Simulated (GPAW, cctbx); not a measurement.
# Bonding in LiHg as X-rays see it

Question: by how much does bonding change the X-ray structure factors of LiHg, and what does a routine refinement make of it?

The structure was built from the caesium chloride structure type, with a starting volume within about 10 % of a database entry's, and then relaxed; it need not be the stable form. All numbers below are calculated.

## Step 1: Relax the structure

The density hangs on the geometry, so cell and atoms are relaxed first, with the symmetry held. The cutoff is set higher than for the density because stress converges slowly with plane waves.

Settings: GPAW 26.7.0, PBE, 670 eV, 6×6×6 k-points, Fermi–Dirac width 0.1 eV, BFGS to 0.03 eV/Å.

```text
cell
1.0
     3.346331792    0.000000000    0.000000000
     0.000000000    3.346331792    0.000000000
     0.000000000    0.000000000    3.346331792
Li Hg
1 1
Direct
0.000000000 0.000000000 0.000000000
0.500000000 0.500000000 0.500000000
```

```console
$ OMP_NUM_THREADS=1 gpaw python run.py > gpaw.log
```

```text
BFGS:    0       -3.564091        0.055045
BFGS:    1       -3.564222        0.050557
BFGS:    2       -3.564875        0.002632
cell  3.3625 3.3625 3.3625  90.00 90.00 90.00
volume 38.018 A^3, largest force 0.000 eV/A, largest stress 0.02 GPa
```

After 2 steps the volume has changed by +1.5 % and the energy by -0.001 eV; the largest stress left is 0.02 GPa. It took 38 s on 1 core of Intel(R) Xeon(R) Processor @ 2.80GHz (Skylake/Cascade Lake) (shared host), peak memory 0.18 GiB.

Relaxed structure: Pm-3m (no. 221), a = 3.3625 Å, b = 3.3625 Å, c = 3.3625 Å, α = 90.00°, β = 90.00°, γ = 90.00°.

```
atom  mult.    x    y    z
 Hg1      1  1/2  1/2  1/2
 Li1      1    0    0    0
```

## Step 2: Density and charge transfer

X-rays see the whole electron density, so the PAW density is rebuilt with its core regions. Subtracting spherical free atoms from the same code cancels the cores and leaves the deformation density Δρ, the part due to bonding.

Settings: PBE, 550 eV, 7×7×7 k-points, Fermi–Dirac width 0.1 eV; primitive cell of 2 atoms.

```console
$ OMP_NUM_THREADS=1 gpaw python run.py > gpaw.log
```

```text
|iter:   1|       0s |   -3.960723 | -0.11 |       |
|iter:   2|       1s |   -3.863822 | -2.44 | -1.27 |
|iter:   3|       1s |   -3.579925 | -2.19 | -1.33 |
...
|iter:   8|       5s |   -3.599394c| -6.90 | -4.11c|
|iter:   9|       5s |   -3.599395c| -6.51 | -4.63c|
|iter:  10|       6s |   -3.599395c| -8.34c| -5.30c|
```

```text
grid (40, 40, 40)  electrons 83.000  moved by bonding 0.238 e
deformation density beyond 0.5 A of the nuclei: max 0.017, min -0.043 e/A^3
atom        x       y       z   Voronoi charge  moment
Hg1    0.5000  0.5000  0.5000      0.134       0.00
Li2    0.0000  0.0000  0.0000     -0.134       0.00
mean inner potential of superposed free atoms 17.886 V
total magnetic moment 0.000 muB
```

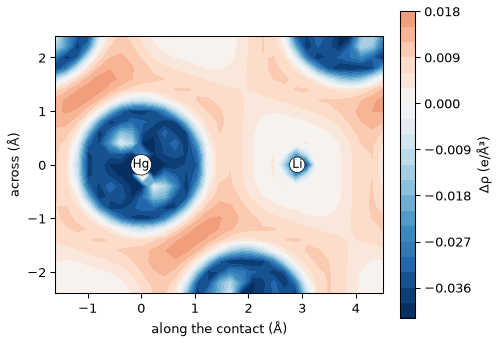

Deformation density in a plane through the shortest contact of the Hg atom at the origin; red gains electrons, blue loses them.

Li gains most (-0.13 e) and Hg loses most (+0.13 e), which isn't the order of electronegativity: valence and coordination count too, and Voronoi cells cut space at the midplane whatever the atoms' sizes. Along the shortest contact from the Hg atom at the map's origin, Hg–Li at 2.91 Å, Δρ is +0.01 e/Å³ at the midpoint: little piles up between the atoms, as is usual in a metallic crystal, which this run finds. At the midpoints of other shortest contacts it is +0.02 (Hg–Hg, 3.36 Å) and +0.01 (Li–Li, 3.36 Å) e/Å³. Point values carry grid noise of about 0.01 e/Å³. The run needed 10 iterations, 14 s.

## Step 3: Structure factors

The Fourier components of Δρ, added to those of the free atoms, give the static X-ray structure factors; the Mott–Bethe relation turns them into the Fourier components V of the potential that fast electrons feel.

```text
static structure factors of the conventional cell: F in electrons, V (Mott-Bethe) in volts
   h  k  l      d  |F| table  |F| free   |F| DFT   change   |V| free  |V| DFT  change %
   0  1  0  3.3625    70.395    70.383    70.235   -0.148     9.021    9.222      2.2
   0  1  1  2.3776    68.919    68.897    68.786   -0.111     9.612    9.688      0.8
   1  1  1  1.9413    61.809    61.764    61.729   -0.035     6.923    6.939      0.2
   0  2  0  1.6812    61.911    61.823    61.826    0.003     7.217    7.216     -0.0
   0  2  1  1.5038    56.422    56.347    56.375    0.028     5.631    5.623     -0.1
   1  2  1  1.3727    57.028    56.948    56.977    0.030     5.919    5.912     -0.1
   0  2  2  1.1888    53.275    53.241    53.261    0.020     5.071    5.067     -0.1
   1  2  2  1.1208    49.375    49.387    49.399    0.012     4.182    4.180     -0.0
   0  3  0  1.1208    49.375    49.387    49.399    0.012     4.182    4.180     -0.0
   0  3  1  1.0633    50.265    50.268    50.272    0.003     4.462    4.461     -0.0
   1  3  1  1.0138    46.870    46.906    46.908    0.002     3.729    3.729     -0.0
   2  2  2  0.9707    47.781    47.797    47.787   -0.010     3.999    4.000      0.0
   0  3  2  0.9326    44.783    44.817    44.813   -0.005     3.375    3.375      0.0
```

The largest X-ray change is -0.15 e on 010, 0.2 % of |F|. For electrons V goes as (Z − F)/g², so a change of F counts against Z − F, which is small at low angle and wherever the atoms' terms cancel: |V| of 010 moves by +2.2 % (9.02 to 9.22 V) against -0.2 % in |F|. The last three rows change by 0.01 e or less, against 0.15 e at the top: the effect is concentrated at low angle. The tabulated Hartree–Fock atoms differ from the free DFT atoms by up to 0.09 e, so the choice of reference atom matters too.

## Step 4: What a spherical-atom refinement makes of it

Routine crystallography fits spherical atoms. To see the bias, intensities are simulated from tabulated atoms plus the DFT change ΔF, so that bonding alone can misfit (1308 reflections of the full sphere, merged to the counts below, to 0.5 Å, 1 % proportional noise plus counting noise, assumed isotropic U as listed, Δρ smeared by the mean U) and refined with cctbx over different ranges.

| range | data | R1 | GooF | U Hg1 (true 0.005) | U Li1 (true 0.0127) | largest shift (Å) | Δρ max, min (e/Å³) |
| --- | --- | --- | --- | --- | --- | --- | --- |
| all data | 53 | 0.0012 | 0.97 | 0.0050 | 0.0132 | 0.0000 | 0.16, -0.18 |
| low resolution, d > 0.84 | 15 | 0.0014 | 1.02 | 0.0049 | 0.0131 | 0.0000 | 0.12, -0.10 |
| high order, d < 0.75 | 32 | 0.0012 | 0.98 | 0.0050 | 0.0131 | 0.0000 | 0.14, -0.09 |
| occupancies free, d > 0.7 | 23 | 0.0012 | 0.94 | 0.0050 | 0.0134 | 0.0000 | 0.10, -0.13 |

With all data GooF is 0.97, so at this noise the bonding hardly shows; the top residual peak, near noise level, lies 1.68 Å from Hg and 1.68 Å from Hg, between them. No U is off by more than 3 s.u. at low resolution. Symmetry fixes every coordinate, so the shifts are zero by construction. With Hg1 held at 1 and the scale free, the other occupancies refine to Li1 1.005(0.032), within three s.u. of full.

## Step 5: Answer

Bonding moves 0.24 e in the primitive cell of LiHg and changes the structure factors of the conventional cell in the table above by at most 0.15 e (010, 0.2 %). The shortest bond, Hg–Li, has Δρ = +0.01 e/Å³ at its midpoint, with no localised bond charge. With all data GooF is 0.97, so at this noise the bonding hardly shows. Limits: static density, frozen cores, no spin–orbit coupling.

[Outputs are excerpts: Python notices, other lines and further rows are left out; steps that failed or that the build refused (PBEsol, TPSS) are not shown.]

[Logs are printed without paths, hosts, clocks, repeated set-up lines and the standing remarks that a program may print on its own settings, such as how far it seeks lower states.]
